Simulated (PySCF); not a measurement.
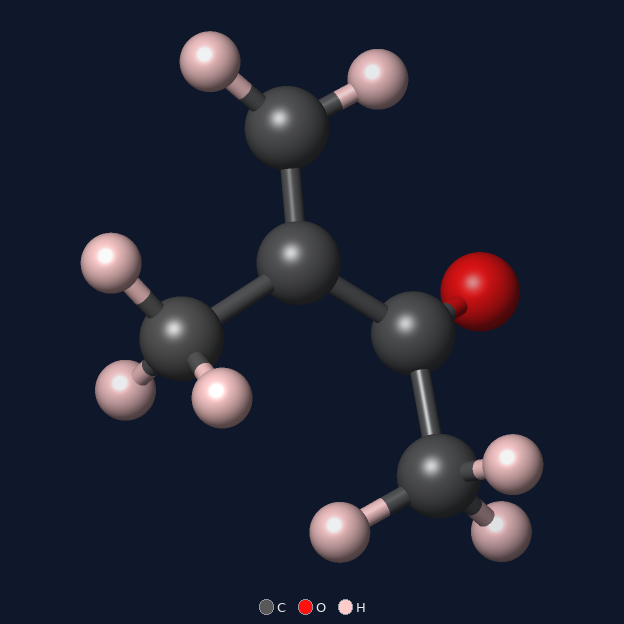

Geometry: a frame of a GFN2-xTB molecular-dynamics simulation, not a minimum. Properties computed with PBE0/pcSseg-1, gas phase (PySCF 2.14.0).

**Give the LUMO energy (Kohn–Sham orbital) at this level.**

−1.49 eV.

**Give the dipole moment at this level.**

3.01 D.

**Give the HOMO energy (Kohn–Sham orbital) at this level.**

−7.15 eV.

Time and hardware: the PBE0/pcSseg-1 NMR shielding run behind this (14 atoms in its input) needed 37 s of wall time on one thread (processor not recorded).
